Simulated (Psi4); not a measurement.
**SiHF (SMILES F[SiH]) at HF/pcseg-1**

What is the vertical ionisation energy of SiHF at HF/pcseg-1? 

The calculation is run with Psi4 1.11.

**1. Starting point**

SiHF has 3 atoms, charge 0, and is taken as a singlet. SMILES: `F[SiH]`. The coordinates come from a PBE0-D4/def2-TZVP relaxation.

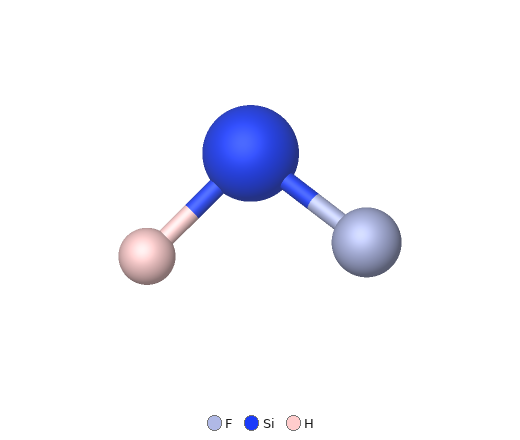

The structure, seen from a chosen angle (fluorine light blue, silicon blue, hydrogen pink).

**2. The energy at HF/pcseg-1**

Contents of fhsi.inp:

```
memory 1.6 GB

molecule m {
  0 1
  F     -1.090200     0.024400    -0.602300
  Si     0.186800     0.629400     0.173800
  H      0.892400    -0.718600     0.415300
  symmetry c1
}

set {
  basis    pcseg-1
  puream   true
  scf_type pk
}

energy('scf')
```

Run with:

```console
$ psi4 -i fhsi.inp -o fhsi.out -n 1
```

fhsi.out:

```text
[...]
  Running in c1 symmetry.
[...]
  Nuclear repulsion =   48.194575348987868
[...]
  Multiplicity = 1
[...]
  Nalpha       = 12
  Nbeta        = 12
[...]
    Number of basis functions: 37
[...]
   @RHF iter   1:  -388.86007281254899   -7.12980e-01   7.96801e-03 DIIS/ADIIS
[...]
   @RHF iter   7:  -388.89339323658646   -2.39374e-08   7.35113e-07 DIIS
[...]
    Orbital Energies [Eh]
    ---------------------
    Doubly Occupied:
       1A    -68.823100     2A    -26.267776     3A     -6.182052
       4A     -4.293986     5A     -4.293617     6A     -4.290676
       7A     -1.597328     8A     -0.760961     9A     -0.676704
      10A     -0.660752    11A     -0.566467    12A     -0.352997
[...]
  @RHF Final Energy:  -388.89339323658646
   => Energetics <=
    Nuclear Repulsion Energy =             48.1945753489878683
    One-Electron Energy =                -636.6430886466082484
    Two-Electron Energy =                 199.5551200610339038
    Total Energy =                       -388.8933932365864621
[...]
 Multipole Moments:
 ------------------------------------------------------------------------------------
     Multipole            Electronic (a.u.)      Nuclear  (a.u.)        Total (a.u.)
 ------------------------------------------------------------------------------------
 L = 1.  Multiply by 2.5417464519 to convert [e a0] to [Debye]
 Dipole X            :         -1.5778334            2.1060013            0.5281680
 Dipole Y            :          0.8177994           -0.6919729            0.1258264
 Dipole Z            :          0.0000000            0.0000000            0.0000000
 Magnitude           :                                                    0.5429491
[...]
```

Run time: 1.6 s. Hardware: 1 thread of Intel Xeon at 2.60GHz (Ice Lake), shared host; peak memory 0.2 GiB.

**3. The doublet cation**

Contents of fhsi.dat:

```
memory 1.6 GB

molecule molecule1 {
  1 2
  F     -1.090200     0.024400    -0.602300
  Si     0.186800     0.629400     0.173800
  H      0.892400    -0.718600     0.415300
  symmetry c1
}

set {
  basis pcseg-1
  reference uhf
  puream true
  scf_type pk
  maxiter 100
}

energy('scf')
```

Run with:

```console
$ psi4 -n 1 fhsi.dat fhsi.out
```

fhsi.out:

```text
[...]
  Running in c1 symmetry.
[...]
  Nuclear repulsion =   48.194575348987868
[...]
  Multiplicity = 2
[...]
  Nalpha       = 12
  Nbeta        = 11
[...]
    Number of basis functions: 37
[...]
   @UHF iter   1:  -388.49782013987283   -3.50728e-01   9.07671e-03 ADIIS/DIIS
[...]
   @UHF iter  10:  -388.56842254932917   -1.42360e-08   7.19445e-07 DIIS
[...]
   @S^2 Observed:                7.731563215E-01
[...]
    Orbital Energies [Eh]
    ---------------------
    Alpha Occupied:
       1A    -69.186489     2A    -26.539903     3A     -6.539498
       4A     -4.655393     5A     -4.649659     6A     -4.647162
       7A     -1.862567     8A     -1.042537     9A     -0.947124
      10A     -0.917167    11A     -0.878902    12A     -0.725893
    Alpha Virtual:
      13A     -0.257761    14A     -0.146599    15A     -0.061954
      16A      0.034661    17A      0.044268    18A      0.062650
      19A      0.164096    20A      0.367254    21A      0.428649
      22A      0.466008    23A      0.493892    24A      0.644786
      25A      0.829399    26A      1.151993    27A      1.159740
[...]
  @UHF Final Energy:  -388.56842254932917
   => Energetics <=
    Nuclear Repulsion Energy =             48.1945753489878683
    One-Electron Energy =                -629.2549200271428163
    Two-Electron Energy =                 192.4919221288257347
    Total Energy =                       -388.5684225493291706
  UHF NO Occupations:
  HONO-2 :   10  A 1.9996351
  HONO-1 :   11  A 1.9888033
  HONO-0 :   12  A 1.0000000
  LUNO+0 :   13  A 0.0111967
  LUNO+1 :   14  A 0.0003649
[...]
 Multipole Moments:
 ------------------------------------------------------------------------------------
     Multipole            Electronic (a.u.)      Nuclear  (a.u.)        Total (a.u.)
 ------------------------------------------------------------------------------------
 L = 1.  Multiply by 2.5417464519 to convert [e a0] to [Debye]
 Dipole X            :         -0.2341911            2.1060013            1.8718102
 Dipole Y            :          1.4003522           -0.6919729            0.7083793
 Dipole Z            :          0.0000000            0.0000000            0.0000000
 Magnitude           :                                                    2.0013682
[...]
```

Wall time 1.5 s (1 thread of Intel Xeon at 2.60GHz (Ice Lake), shared host); peak memory 0.2 GiB.

**4. Summary of results**

Level: HF/pcseg-1.

| quantity | value |
| --- | --- |
| singlet SiHF: total energy | -388.89339 Eh |
| singlet SiHF: dipole moment | 1.38 D |
| singlet SiHF: HOMO energy | -9.61 eV |
| singlet SiHF: LUMO energy | 0.41 eV |
| singlet SiHF: HOMO–LUMO gap | 10.01 eV |
| doublet cation: total energy | -388.56842 Eh |
| doublet cation: HOMO energy (highest over α and β) | -19.75 eV |
| doublet cation: LUMO energy (lowest over α and β) | -8.17 eV |
| doublet cation: ⟨S²⟩ | 0.773 |
| vertical ionisation energy (to the doublet cation) | 8.843 eV |

The vertical ionisation energy comes to 8.84 eV (204 kcal/mol). The negative HOMO energy of the first species, 9.61 eV, lies 0.76 eV above that difference.
